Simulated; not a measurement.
Geometry relaxation, with input and output: C$_{7}$H$_{18}$O$_{4}$Ti (charge +1) (part 3 of 3)

Continued. System: C$_{7}$H$_{18}$O$_{4}$Ti (Ti(OtBu)(OMe)3), charge +1, multiplicity 2. Method: UKS PBE-D4/def2-SVP. The geometry: PBE-D4/def2-SVP start.

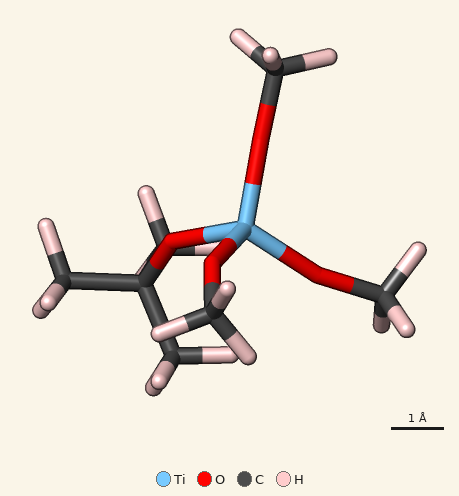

The geometry at step 29 of the log (stick view, seen at a tilt).

### Trajectory as extended XYZ, continued
```
30
Properties=species:S:1:pos:R:3:forces:R:3 step=22 energy=-38815.14682
Ti   -0.2445    0.6802   -0.8740   -0.0134   0.0133   0.0158
O     0.3587   -0.0276    0.7081    0.0214   0.0505  -0.0080
C     0.6862   -0.9079    1.7473    0.0322  -0.0102  -0.0176
C     2.0550   -0.5058    2.3185   -0.0419  -0.0070  -0.0002
C    -0.4304   -0.6937    2.8327   -0.0054  -0.0297  -0.0149
C     0.6426   -2.3525    1.2258   -0.0322  -0.0039   0.0494
H     2.3190   -1.1579    3.1740   -0.0052   0.0073  -0.0152
H     2.8322   -0.6124    1.5359   -0.0004   0.0016   0.0062
H     2.0446    0.5463    2.6645    0.0080  -0.0207  -0.0040
H    -0.4356    0.3581    3.1744    0.0081  -0.0062  -0.0087
H    -0.1946   -1.3604    3.6858   -0.0029   0.0063  -0.0092
H    -1.4204   -0.9598    2.4161    0.0120   0.0086   0.0096
H     1.4039   -2.4895    0.4319    0.0023   0.0142   0.0045
H    -0.3549   -2.5970    0.8088    0.0196   0.0093   0.0111
H     0.8628   -3.0595    2.0493   -0.0072  -0.0028  -0.0202
O     1.1680    0.4430   -2.0094    0.0179  -0.0093   0.0014
C     1.6849   -0.2002   -3.1266   -0.0092  -0.0108   0.0044
H     0.9869   -0.9529   -3.5505   -0.0029  -0.0053  -0.0024
H     2.6530   -0.6868   -2.8581    0.0118  -0.0041   0.0051
H     1.9435    0.5593   -3.9029    0.0027   0.0176  -0.0144
O    -0.5532    2.4202   -0.6876   -0.0280  -0.0318   0.0131
C    -0.8597    3.7752   -0.5556   -0.0049  -0.0226  -0.0196
H    -0.5084    4.1512    0.4297    0.0104   0.0137   0.0205
H    -1.9520    3.9473   -0.6578    0.0009   0.0006  -0.0046
H    -0.3291    4.3537   -1.3458    0.0041   0.0233  -0.0069
O    -1.6409   -0.1881   -1.4798   -0.0370   0.0039  -0.0186
C    -2.9220   -0.5438   -1.9451    0.0386  -0.0034   0.0286
H    -3.3640   -1.3096   -1.2729   -0.0036  -0.0011   0.0012
H    -2.8438   -0.9733   -2.9657    0.0005   0.0020  -0.0045
H    -3.5880    0.3442   -1.9708    0.0039  -0.0031  -0.0021
30
Properties=species:S:1:pos:R:3:forces:R:3 step=24 energy=-38815.15428
Ti   -0.1965    0.7139   -0.8660   -0.0546   0.0233  -0.0042
O     0.4563    0.0826    0.7367    0.0691  -0.0683   0.0949
C     0.6917   -0.8786    1.7356    0.1156  -0.0407  -0.0723
C     2.0809   -0.6111    2.3531   -0.1509   0.0003   0.0299
C    -0.4277   -0.6310    2.8114   -0.0434  -0.0307   0.0166
C     0.5520   -2.2944    1.1414   -0.1149   0.0583   0.1071
H     2.2729   -1.3244    3.1828   -0.0274   0.0786  -0.0932
H     2.8664   -0.7402    1.5816   -0.0239  -0.0021   0.0093
H     2.1426    0.4239    2.7497   -0.0003  -0.1015  -0.0289
H    -0.3626    0.4041    3.2022    0.0006  -0.0837  -0.0331
H    -0.2568   -1.3534    3.6382   -0.0216   0.0693  -0.0747
H    -1.4295   -0.8048    2.3660    0.1095   0.0232   0.0497
H     1.3208   -2.4510    0.3578   -0.0060   0.0140   0.0102
H    -0.4544   -2.4389    0.6901    0.1299   0.0142   0.0578
H     0.6974   -3.0592    1.9344   -0.0258   0.0907  -0.0990
O     1.1910    0.4713   -2.0270    0.0185  -0.0122   0.0094
C     1.7140   -0.1758   -3.1394   -0.0157  -0.0126   0.0071
H     1.0245   -0.9425   -3.5524    0.0017  -0.0030  -0.0006
H     2.6879   -0.6494   -2.8676    0.0093   0.0015   0.0042
H     1.9605    0.5788   -3.9237    0.0061   0.0165  -0.0178
O    -0.5503    2.4506   -0.7163   -0.0341  -0.0088   0.0316
C    -0.9180    3.7930   -0.5965   -0.0307  -0.0476  -0.0236
H    -0.6078    4.1846    0.3979    0.0034  -0.0017  -0.0040
H    -2.0154    3.9177   -0.7251    0.0528  -0.0009   0.0010
H    -0.3906    4.3940   -1.3726   -0.0034   0.0064   0.0019
O    -1.5838   -0.2170   -1.3970   -0.0239   0.0046  -0.0047
C    -2.8604   -0.6245   -1.8356    0.0438   0.0181   0.0298
H    -3.2697   -1.3872   -1.1388    0.0104   0.0136  -0.0119
H    -2.7828   -1.0738   -2.8477    0.0018  -0.0053   0.0032
H    -3.5530    0.2427   -1.8732    0.0042  -0.0135   0.0045
30
Properties=species:S:1:pos:R:3:forces:R:3 step=27 energy=-38815.16640
Ti   -0.1636    0.7562   -0.8459   -0.0365   0.0073  -0.0509
O     0.5550    0.2017    0.7704    0.0399  -0.0602   0.0979
C     0.6873   -0.8442    1.7022    0.0720   0.0273  -0.1357
C     2.0912   -0.7437    2.3412   -0.1851  -0.0691  -0.0132
C    -0.4079   -0.5524    2.7897   -0.0905   0.0519   0.0581
C     0.4123   -2.1977    1.0195   -0.0166   0.0396   0.1765
H     2.1999   -1.5284    3.1183    0.0177   0.0631  -0.0544
H     2.8635   -0.8973    1.5621    0.0084  -0.0057   0.0072
H     2.2518    0.2495    2.8086   -0.0461  -0.0836  -0.0483
H    -0.2414    0.4447    3.2466   -0.0138  -0.1122  -0.0523
H    -0.3223   -1.3382    3.5695    0.0017   0.0521  -0.0585
H    -1.4180   -0.5914    2.3311    0.1047   0.0016   0.0493
H     1.1765   -2.3849    0.2382    0.0010  -0.0022   0.0045
H    -0.5935   -2.2191    0.5457    0.1200   0.0389   0.0773
H     0.4661   -3.0161    1.7678   -0.0052   0.0500  -0.0938
O     1.2172    0.5251   -2.0153   -0.0131  -0.0162  -0.0051
C     1.7731   -0.1372   -3.1036    0.0221  -0.0240  -0.0224
H     1.1321   -0.9683   -3.4734    0.0355   0.0478   0.0229
H     2.7803   -0.5319   -2.8208   -0.0430   0.0177  -0.0128
H     1.9619    0.5951   -3.9269   -0.0117  -0.0234   0.0293
O    -0.5985    2.4722   -0.7201   -0.0029  -0.0378   0.0209
C    -0.9756    3.8140   -0.6448    0.0048   0.0331  -0.0129
H    -0.7014    4.2280    0.3513   -0.0078  -0.0043  -0.0022
H    -2.0669    3.9310   -0.8115   -0.0003  -0.0082   0.0080
H    -0.4258    4.4040   -1.4129    0.0079  -0.0044  -0.0054
O    -1.5169   -0.2633   -1.2989   -0.0224   0.0058  -0.0106
C    -2.7810   -0.7483   -1.6943    0.0309   0.0022   0.0525
H    -3.1272   -1.5152   -0.9677    0.0050   0.0204  -0.0222
H    -2.7047   -1.2209   -2.6960   -0.0039   0.0135   0.0027
H    -3.5233    0.0774   -1.7302    0.0273  -0.0209  -0.0063
30
Properties=species:S:1:pos:R:3:forces:R:3 step=29 energy=-38815.16222 accepted=F
Ti   -0.1756    0.7603   -0.8355    0.0121   0.1380  -0.1967
O     0.5595    0.1998    0.7794    0.0460   0.0331  -0.0391
C     0.7004   -0.8508    1.6775   -0.2635   0.1476   0.3775
C     2.0848   -0.7571    2.3350    0.0920  -0.0201  -0.0562
C    -0.4138   -0.5550    2.7940    0.2601  -0.0788  -0.2170
C     0.4043   -2.1961    1.0175    0.0223  -0.1021  -0.1044
H     2.1890   -1.5376    3.1131    0.0170   0.0198   0.0016
H     2.8734   -0.9051    1.5675   -0.0612  -0.0339   0.0245
H     2.2413    0.2386    2.7919   -0.0278  -0.0208   0.0344
H    -0.2309    0.4344    3.2519   -0.0123  -0.0219  -0.0135
H    -0.3082   -1.3557    3.5510   -0.0307   0.0081   0.0310
H    -1.4183   -0.5907    2.3320    0.0172   0.0041   0.0073
H     1.1597   -2.4060    0.2310    0.0033   0.0229   0.0374
H    -0.5957   -2.1940    0.5399   -0.0062  -0.0143   0.0348
H     0.4436   -3.0135    1.7626   -0.0124  -0.0003  -0.0133
O     1.1944    0.5343   -2.0101   -0.0613  -0.0038   0.0702
C     1.7849   -0.1206   -3.0873   -0.0856  -0.0176   0.0413
H     1.1887   -0.9919   -3.4310   -0.0227  -0.0234   0.0016
H     2.8045   -0.4604   -2.7937    0.0612   0.0240  -0.0317
H     1.9154    0.5969   -3.9299    0.0598   0.0279  -0.0180
O    -0.6176    2.4701   -0.6894    0.0106  -0.0404  -0.0128
C    -0.9644    3.8257   -0.6690   -0.0251  -0.0889   0.0937
H    -0.6769    4.2661    0.3115    0.0114   0.0228  -0.0120
H    -2.0571    3.9506   -0.8181    0.0043   0.0244  -0.0359
H    -0.4111    4.3713   -1.4639    0.0052   0.0201  -0.0328
O    -1.5262   -0.2624   -1.2890    0.0733  -0.0073   0.0798
C    -2.7809   -0.7581   -1.6771   -0.1457   0.0265  -0.1369
H    -3.1027   -1.5635   -0.9846    0.0125  -0.0187   0.0292
H    -2.7207   -1.1787   -2.7031    0.0284  -0.0319   0.0085
H    -3.5439    0.0491   -1.6739    0.0178   0.0050   0.0471
30
Properties=species:S:1:pos:R:3:forces:R:3 step=31 energy=-38815.17314
Ti   -0.1668    0.7603   -0.8432    0.0123   0.0174  -0.0104
O     0.5683    0.2075    0.7773    0.0035  -0.0126  -0.0054
C     0.6863   -0.8461    1.6918   -0.0275   0.0051   0.0283
C     2.0851   -0.7827    2.3255    0.0200   0.0092   0.0042
C    -0.3995   -0.5368    2.7936    0.0221   0.0024  -0.0133
C     0.3808   -2.1899    1.0219    0.0045  -0.0038  -0.0327
H     2.1859   -1.5685    3.0986   -0.0038  -0.0014   0.0021
H     2.8547   -0.9480    1.5456   -0.0061  -0.0009  -0.0001
H     2.2649    0.2040    2.7929    0.0015  -0.0010   0.0016
H    -0.2077    0.4507    3.2510   -0.0019   0.0038   0.0039
H    -0.3172   -1.3295    3.5629   -0.0010  -0.0014   0.0052
H    -1.4094   -0.5553    2.3427   -0.0012   0.0000  -0.0015
H     1.1310   -2.3921    0.2302   -0.0048  -0.0001   0.0008
H    -0.6261   -2.1864    0.5606   -0.0054  -0.0035  -0.0018
H     0.4260   -3.0125    1.7605    0.0008  -0.0005   0.0108
O     1.2104    0.5405   -2.0110   -0.0152  -0.0117   0.0066
C     1.7966   -0.1063   -3.0935    0.0115   0.0016  -0.0057
H     1.1944   -0.9689   -3.4511    0.0062   0.0086   0.0035
H     2.8197   -0.4509   -2.8089   -0.0097   0.0072  -0.0040
H     1.9454    0.6239   -3.9249    0.0003  -0.0051   0.0042
O    -0.6197    2.4678   -0.7046   -0.0051  -0.0006   0.0087
C    -0.9822    3.8172   -0.6704    0.0071  -0.0041  -0.0046
H    -0.7170    4.2524    0.3189   -0.0002  -0.0009  -0.0040
H    -2.0711    3.9383   -0.8485   -0.0006   0.0004  -0.0021
H    -0.4176    4.3799   -1.4479   -0.0019  -0.0020   0.0029
O    -1.5118   -0.2727   -1.2855    0.0018  -0.0071   0.0089
C    -2.7726   -0.7688   -1.6690   -0.0139   0.0039  -0.0111
H    -3.0967   -1.5556   -0.9551    0.0027   0.0001  -0.0004
H    -2.7074   -1.2174   -2.6825    0.0009  -0.0005   0.0020
H    -3.5271    0.0456   -1.6778    0.0032  -0.0022   0.0035
30
Properties=species:S:1:pos:R:3:forces:R:3 step=34 energy=-38815.17488
Ti   -0.1732    0.7427   -0.8437    0.0263   0.0069   0.0074
O     0.5793    0.1947    0.7777   -0.0080  -0.0193   0.0138
C     0.6751   -0.8580    1.6949    0.0170  -0.0142  -0.0167
C     2.0927   -0.8469    2.2969   -0.0164   0.0113  -0.0053
C    -0.3679   -0.4947    2.8205   -0.0050   0.0181   0.0208
C     0.3015   -2.1951    1.0454    0.0085   0.0143  -0.0116
H     2.1738   -1.6288    3.0762    0.0044   0.0000   0.0006
H     2.8353   -1.0547    1.5008   -0.0123   0.0039   0.0096
H     2.3250    0.1359    2.7498   -0.0016  -0.0093  -0.0076
H    -0.1239    0.4872    3.2658   -0.0023  -0.0062  -0.0034
H    -0.3002   -1.2848    3.5944    0.0045   0.0016  -0.0061
H    -1.3892   -0.4736    2.3954    0.0121  -0.0008  -0.0022
H     1.0156   -2.4274    0.2286   -0.0090  -0.0023   0.0107
H    -0.7209   -2.1621    0.6203    0.0045   0.0011  -0.0002
H     0.3461   -3.0133    1.7894    0.0006   0.0021  -0.0006
O     1.1964    0.5548   -2.0148    0.0349  -0.0429  -0.0494
C     1.8579   -0.0228   -3.0954   -0.0027  -0.0036   0.0190
H     1.3440   -0.9370   -3.4658    0.0228   0.0437   0.0154
H     2.9068   -0.2695   -2.8011   -0.0453   0.0098  -0.0021
H     1.9423    0.7251   -3.9203   -0.0057  -0.0144   0.0105
O    -0.6548    2.4402   -0.6913   -0.0141   0.0415  -0.0026
C    -0.9949    3.7964   -0.7189   -0.0044  -0.0042  -0.0102
H    -0.7760    4.2566    0.2710   -0.0025  -0.0041  -0.0111
H    -2.0721    3.9289   -0.9553    0.0255  -0.0077   0.0076
H    -0.3802    4.3271   -1.4811   -0.0100  -0.0097   0.0184
O    -1.5116   -0.3045   -1.2726   -0.0337  -0.0164  -0.0038
C    -2.7778   -0.7985   -1.6425   -0.0185  -0.0178  -0.0108
H    -3.0595   -1.6379   -0.9695    0.0053   0.0316  -0.0294
H    -2.7427   -1.1805   -2.6859   -0.0040   0.0199   0.0446
H    -3.5468    0.0005   -1.5690    0.0290  -0.0326  -0.0054
30
Properties=species:S:1:pos:R:3:forces:R:3 step=36 energy=-38815.17555
Ti   -0.1764    0.7354   -0.8468   -0.0091  -0.0002  -0.0135
O     0.5710    0.1834    0.7747   -0.0063   0.0066  -0.0100
C     0.6745   -0.8618    1.6977   -0.0027  -0.0114   0.0044
C     2.0943   -0.8417    2.2921    0.0051   0.0059   0.0017
C    -0.3623   -0.4909    2.8284    0.0088   0.0080  -0.0044
C     0.2992   -2.2031    1.0596   -0.0025   0.0064  -0.0085
H     2.1836   -1.6162    3.0780   -0.0013   0.0012  -0.0007
H     2.8328   -1.0536    1.4938   -0.0043   0.0003   0.0018
H     2.3256    0.1462    2.7337    0.0016  -0.0056  -0.0004
H    -0.1164    0.4952    3.2633   -0.0044  -0.0064  -0.0008
H    -0.2866   -1.2752    3.6070   -0.0011   0.0003   0.0015
H    -1.3855   -0.4753    2.4081    0.0033  -0.0002   0.0029
H     1.0120   -2.4429    0.2442   -0.0055  -0.0004   0.0028
H    -0.7237   -2.1711    0.6350    0.0066  -0.0026   0.0006
H     0.3433   -3.0163    1.8090   -0.0011   0.0032   0.0025
O     1.1920    0.5446   -2.0186   -0.0072  -0.0112  -0.0034
C     1.8619   -0.0185   -3.1002   -0.0012  -0.0030   0.0096
H     1.3532   -0.9290   -3.4837    0.0105   0.0164   0.0070
H     2.9078   -0.2666   -2.7992   -0.0171   0.0042  -0.0092
H     1.9500    0.7374   -3.9169    0.0014  -0.0058   0.0083
O    -0.6543    2.4353   -0.6897    0.0050  -0.0135  -0.0067
C    -0.9932    3.7912   -0.7146    0.0014  -0.0057  -0.0010
H    -0.7858    4.2467    0.2798   -0.0017  -0.0028  -0.0030
H    -2.0672    3.9246   -0.9619    0.0045   0.0017   0.0014
H    -0.3695    4.3258   -1.4661   -0.0038  -0.0030   0.0053
O    -1.5195   -0.3072   -1.2801    0.0207   0.0178   0.0206
C    -2.7857   -0.7950   -1.6556   -0.0132  -0.0014  -0.0115
H    -3.0697   -1.6421   -0.9951    0.0052   0.0060  -0.0041
H    -2.7519   -1.1624   -2.7030    0.0005   0.0024   0.0067
H    -3.5534    0.0029   -1.5726    0.0078  -0.0072   0.0003
```

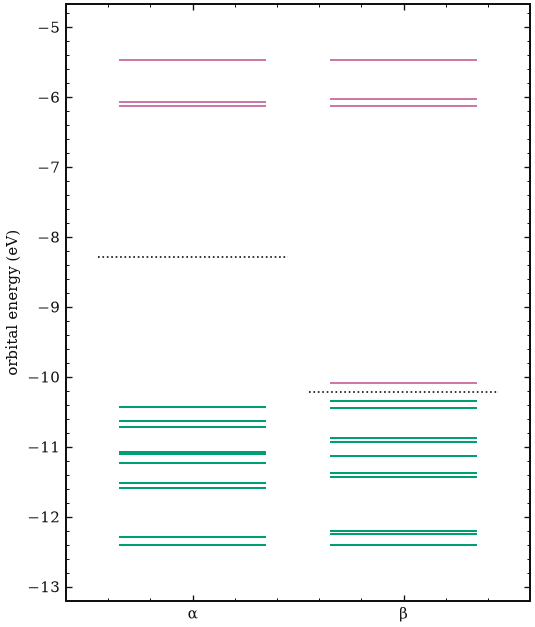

Orbital energies near the frontier for α and β spins; the dotted line parts filled from empty levels, and levels within 0.02 eV of each other stand side by side. α: highest filled −10.44 eV, lowest empty −6.13 eV, 4.31 eV apart; β: highest filled −10.34 eV, lowest empty −10.09 eV, 0.25 eV apart.

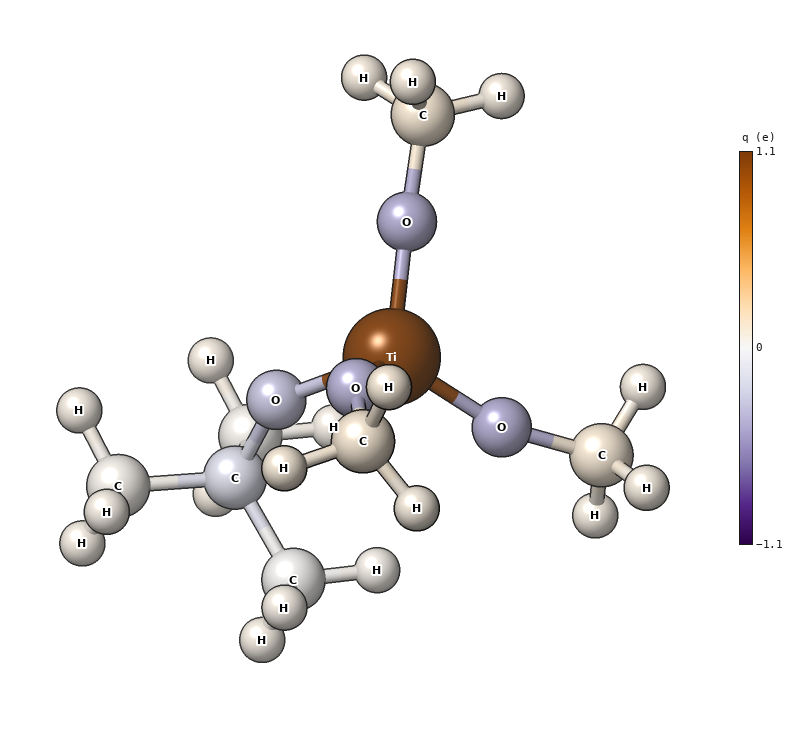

Mulliken charges, as the colour of each atom (ball-and-stick view, seen at a tilt; Mulliken charges depend strongly on the basis). By element: Ti +1.09, O −0.44 to −0.33, C −0.17 to +0.12 and H +0.05 to +0.09 e.

### Summary

| quantity | value |
| --- | --- |
| outcome | converged |
| total energy | −38815.1756 eV |
| mean-field energy | −38814.4727 eV |
| dispersion energy | −0.7029 eV |
| ⟨S²⟩ | 0.756 |
| HOMO (either spin) | −10.34 eV |
| LUMO (either spin) | −10.09 eV |
| largest force (length of the vector) at the end | 0.034 eV/Å |
| wall time | 5.1 min (CPU time 20 min) |
| peak memory | 0.83 GiB |

Hardware used: 4 threads of Arm Neoverse V2. The host was shared, and the program was a development build.
